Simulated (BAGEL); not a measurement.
# UHF/3-21G (density fitting with qzvpp-jkfit) run of CH4N2OSi+ (SMILES N#C[SiH]([NH2+])O)

Aim: the vertical ionisation energy of CH4N2OSi+ at UHF/3-21G (density fitting with qzvpp-jkfit), from 2 runs. 

The results are computed with BAGEL 1.2.2.

4 further runs of the same task are left out: 3 that didn't finish, 1 set aside as unsound or not needed.

## 1. The molecule

CH4N2OSi+ has 9 atoms, charge +1, and is taken as a doublet. SMILES: `N#C[SiH]([NH2+])O`. Geometry: relaxed at GFN2-xTB. This is one conformer, not always the lowest.

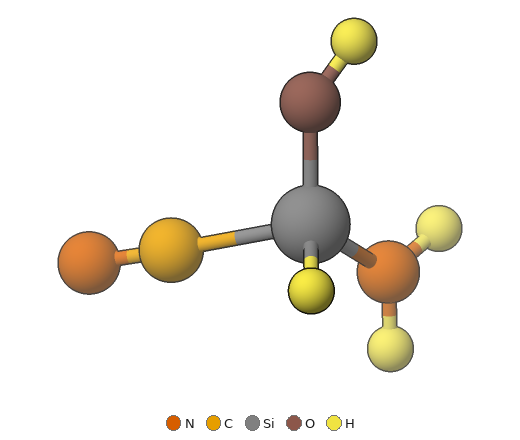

Viewed from a chosen angle; nitrogen orange, carbon amber, silicon grey, oxygen brown, hydrogen yellow.

## 2. The energy at UHF/3-21G (density fitting with qzvpp-jkfit)

job.json

```json
{ "bagel": [

{
  "title": "molecule",
  "basis": "3-21g",
  "df_basis": "qzvpp-jkfit",
  "angstrom": true,
  "geometry": [
    { "atom": "N", "xyz": [    2.444090,   -0.683670,    1.342930 ] },
    { "atom": "C", "xyz": [    1.562720,   -0.247900,    0.782400 ] },
    { "atom": "Si", "xyz": [    0.035400,    0.504100,   -0.129650 ] },
    { "atom": "N", "xyz": [   -0.605100,   -0.868720,   -0.921920 ] },
    { "atom": "O", "xyz": [   -0.789340,    1.168750,    1.035220 ] },
    { "atom": "H", "xyz": [    0.673760,    1.447420,   -1.045590 ] },
    { "atom": "H", "xyz": [   -0.118680,   -1.377350,   -1.648240 ] },
    { "atom": "H", "xyz": [   -1.518310,   -1.268530,   -0.746060 ] },
    { "atom": "H", "xyz": [   -1.684540,    1.325910,    1.330900 ] }
  ]
},
{ "title": "uhf", "charge": 1, "nopen": 1 },
{ "title": "print", "file": "orbitals.molden", "orbitals": true }

]}
```

Launch:

```console
$ BAGEL_NUM_THREADS=1 BAGEL job.json > job.out
```

Standard output:

```text
* using 1 threads per process

  ===============================================================
  ===============================================================

  *** Geometry ***

  { "atom" : "N", "xyz" : [      4.618661,     -1.291949,      2.537770 ] },
  { "atom" : "C", "xyz" : [      2.953113,     -0.468463,      1.478522 ] },
  { "atom" : "Si", "xyz" : [      0.066896,      0.952611,     -0.245003 ] },
  { "atom" : "N", "xyz" : [     -1.143473,     -1.641643,     -1.742176 ] },
  { "atom" : "O", "xyz" : [     -1.491636,      2.208617,      1.956282 ] },
  { "atom" : "H", "xyz" : [      1.273222,      2.735227,     -1.975879 ] },
  { "atom" : "H", "xyz" : [     -0.224273,     -2.602814,     -3.114722 ] },
  { "atom" : "H", "xyz" : [     -2.869190,     -2.397174,     -1.409849 ] },
  { "atom" : "H", "xyz" : [     -3.183319,      2.505607,      2.515037 ] },

  Number of auxiliary basis functions:      506

  Since a DF basis is specified, we compute 2- and 3-index integrals:
    o Being stored without compression. Storage requirement is 0.013 GB

  Number of basis functions:       57
  Number of electrons      :       46

    * METHOD: MOLECULE                             0.18

  *** Open-shell HF ***

  === Nuclear Repulsion ===
   211.1172630590

      * DIIS with orbital gradients will be used.

  === UHF iteration (3-21g) ===
      0       -509.57692887          0.05778757           0.09
      1       -509.67922084          0.05051030           0.09
      2       -509.70587748          0.05126338           0.09
      3       -509.84484815          0.00495416           0.09
      4       -509.85293546          0.00302344           0.09
      5       -509.85762208          0.00129319           0.09
      6       -509.85827867          0.00063332           0.09
      7       -509.85848362          0.00025672           0.09
      8       -509.85854129          0.00012603           0.09
      9       -509.85856983          0.00005909           0.09
     10       -509.85857658          0.00003237           0.09
     11       -509.85858004          0.00001995           0.09
     12       -509.85858176          0.00001213           0.09
     13       -509.85858250          0.00000537           0.09
     14       -509.85858297          0.00000279           0.09
     15       -509.85858323          0.00000216           0.09
     16       -509.85858353          0.00000162           0.08
     17       -509.85858376          0.00000142           0.08
     18       -509.85858408          0.00000120           0.09
     19       -509.85858441          0.00000103           0.09
     20       -509.85858478          0.00000086           0.09
     21       -509.85858517          0.00000071           0.09
     22       -509.85858548          0.00000058           0.09
     23       -509.85858571          0.00000048           0.09
     24       -509.85858583          0.00000037           0.09
     25       -509.85858587          0.00000028           0.09
     26       -509.85858590          0.00000020           0.09
     27       -509.85858590          0.00000015           0.08
     28       -509.85858590          0.00000012           0.09
     29       -509.85858590          0.00000010           0.08
     30       -509.85858591          0.00000009           0.08
     31       -509.85858591          0.00000008           0.08
     32       -509.85858591          0.00000008           0.08
     33       -509.85858591          0.00000007           0.09
     34       -509.85858591          0.00000007           0.09
     35       -509.85858591          0.00000006           0.08
     36       -509.85858592          0.00000005           0.08
     37       -509.85858592          0.00000004           0.08
     38       -509.85858592          0.00000003           0.08
     39       -509.85858592          0.00000002           0.08
     40       -509.85858592          0.00000002           0.08
     41       -509.85858592          0.00000001           0.08
     42       -509.85858592          0.00000001           0.09
     43       -509.85858592          0.00000001           0.09
    * SCF iteration converged.

    * S^2 (UHF) is 0.7612

    * Permanent dipole moment:
           (    3.327899,     0.974146,     2.719403) a.u.

    * METHOD: UHF                                  3.95

    * METHOD: PRINT                                0.01

  ===============================================================
```

Wall time 4.5 s (1 thread of Arm Neoverse V2, shared host); peak memory 0.093 GiB.

## 3. Singlet [CH4N2OSi]2+ at the same level

input.json

```json
{ "bagel" : [

{
  "title" : "molecule",
  "basis" : "3-21g",
  "df_basis" : "qzvpp-jkfit",
  "angstrom" : true,
  "geometry" : [
    { "atom" : "N", "xyz" : [       2.444090,      -0.683670,       1.342930 ] },
    { "atom" : "C", "xyz" : [       1.562720,      -0.247900,       0.782400 ] },
    { "atom" : "Si", "xyz" : [       0.035400,       0.504100,      -0.129650 ] },
    { "atom" : "N", "xyz" : [      -0.605100,      -0.868720,      -0.921920 ] },
    { "atom" : "O", "xyz" : [      -0.789340,       1.168750,       1.035220 ] },
    { "atom" : "H", "xyz" : [       0.673760,       1.447420,      -1.045590 ] },
    { "atom" : "H", "xyz" : [      -0.118680,      -1.377350,      -1.648240 ] },
    { "atom" : "H", "xyz" : [      -1.518310,      -1.268530,      -0.746060 ] },
    { "atom" : "H", "xyz" : [      -1.684540,       1.325910,       1.330900 ] }
  ]
},

{ "title" : "hf", "charge" : 2 },

{ "title" : "print", "file" : "orbitals.molden", "orbitals" : true }

]}
```

Launch:

```console
$ BAGEL_NUM_THREADS=1 BAGEL input.json > input.out
```

Standard output:

```text
* using 1 threads per process

  ===============================================================
  ===============================================================

  *** Geometry ***

  { "atom" : "N", "xyz" : [      4.618661,     -1.291949,      2.537770 ] },
  { "atom" : "C", "xyz" : [      2.953113,     -0.468463,      1.478522 ] },
  { "atom" : "Si", "xyz" : [      0.066896,      0.952611,     -0.245003 ] },
  { "atom" : "N", "xyz" : [     -1.143473,     -1.641643,     -1.742176 ] },
  { "atom" : "O", "xyz" : [     -1.491636,      2.208617,      1.956282 ] },
  { "atom" : "H", "xyz" : [      1.273222,      2.735227,     -1.975879 ] },
  { "atom" : "H", "xyz" : [     -0.224273,     -2.602814,     -3.114722 ] },
  { "atom" : "H", "xyz" : [     -2.869190,     -2.397174,     -1.409849 ] },
  { "atom" : "H", "xyz" : [     -3.183319,      2.505607,      2.515037 ] },

  Number of auxiliary basis functions:      506

  Since a DF basis is specified, we compute 2- and 3-index integrals:
    o Being stored without compression. Storage requirement is 0.013 GB

  Number of basis functions:       57
  Number of electrons      :       46

    * METHOD: MOLECULE                             0.18

  *** RHF ***

  === Nuclear Repulsion ===
   211.1172630590

      * DIIS with orbital gradients will be used.

  === RHF iteration (3-21g) ===
      0       -508.82587648          0.03105390           0.05
      1       -508.30955754          0.05863937           0.04
      2       -509.06821660          0.01288369           0.04
      3       -509.10424430          0.00316767           0.04
      4       -509.10961270          0.00235920           0.04
      5       -509.11174575          0.00143944           0.04
      6       -509.11435873          0.00071974           0.05
      7       -509.11586809          0.00049835           0.04
      8       -509.11618847          0.00046292           0.05
      9       -509.11688965          0.00043287           0.04
     10       -509.11783785          0.00026415           0.04
     11       -509.11808160          0.00031956           0.05
     12       -509.11813059          0.00018961           0.04
     13       -509.11822314          0.00013196           0.05
     14       -509.11823370          0.00012511           0.04
     15       -509.11825014          0.00003713           0.05
     16       -509.11825351          0.00002584           0.04
     17       -509.11825510          0.00002197           0.04
     18       -509.11825666          0.00001936           0.04
     19       -509.11825824          0.00001651           0.05
     20       -509.11826006          0.00001177           0.04
     21       -509.11826086          0.00000829           0.05
     22       -509.11826120          0.00000601           0.04
     23       -509.11826138          0.00000321           0.04
     24       -509.11826139          0.00000273           0.04
     25       -509.11826140          0.00000178           0.05
     26       -509.11826140          0.00000154           0.05
     27       -509.11826140          0.00000137           0.05
     28       -509.11826140          0.00000117           0.04
     29       -509.11826141          0.00000108           0.04
     30       -509.11826141          0.00000094           0.05
     31       -509.11826142          0.00000074           0.05
     32       -509.11826142          0.00000059           0.05
     33       -509.11826142          0.00000047           0.04
     34       -509.11826142          0.00000041           0.05
     35       -509.11826142          0.00000036           0.05
     36       -509.11826142          0.00000031           0.05
     37       -509.11826142          0.00000025           0.05
     38       -509.11826142          0.00000018           0.04
     39       -509.11826142          0.00000013           0.05
     40       -509.11826142          0.00000008           0.04
     41       -509.11826142          0.00000005           0.05
     42       -509.11826142          0.00000004           0.04
     43       -509.11826142          0.00000003           0.04
     44       -509.11826142          0.00000003           0.05
     45       -509.11826142          0.00000003           0.05
     46       -509.11826142          0.00000002           0.05
     47       -509.11826142          0.00000002           0.04
     48       -509.11826142          0.00000001           0.04
     49       -509.11826142          0.00000001           0.04
     50       -509.11826142          0.00000001           0.05
    * SCF iteration converged.

    * Permanent dipole moment:
           (    2.320181,     1.341439,     3.027817) a.u.

    * METHOD: HF                                   2.41

    * METHOD: PRINT                                0.01

  ===============================================================
```

Wall time 2.8 s (1 thread of Arm Neoverse V2, shared host); peak memory 0.092 GiB.

## 4. Results

At UHF/3-21G (density fitting with qzvpp-jkfit):

| quantity | value |
| --- | --- |
| doublet CH4N2OSi+: total energy | -509.85859 Eh |
| doublet CH4N2OSi+: ⟨S²⟩ | 0.761 |
| singlet [CH4N2OSi]2+: total energy | -509.11826 Eh |
| singlet [CH4N2OSi]2+: HOMO energy | -23.91 eV |
| singlet [CH4N2OSi]2+: LUMO energy | -17.89 eV |
| singlet [CH4N2OSi]2+: HOMO–LUMO gap | 6.02 eV |
| vertical ionisation energy (to the singlet dication) | 20.145 eV |

**Reading.** The vertical ionisation energy comes to 20.15 eV (1944 kJ/mol). Only the singlet of the ionised species was computed; a triplet could lie lower.
